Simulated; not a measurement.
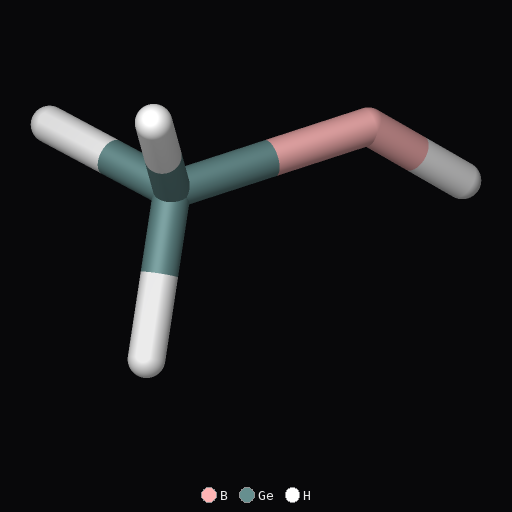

State: neutral, doublet. The computed structure is the end point of a PBE0-D4/def2-TZVP optimisation. No frequency run is at hand to confirm it as a minimum. Properties computed with UKS PBE0-D4/def2-TZVPP.

Predict the main results.

The species is BGeH4.
- HOMO energy (Kohn–Sham orbital): −5.95 eV
- ⟨S²⟩ of the determinant: 0.754

The PBE0-D4/def2-TZVPP run behind this (6 atoms in its input) took 3 s (wall time) on 2 threads of Arm Neoverse V2. The host was shared, so the time is rough. The program was a development build.
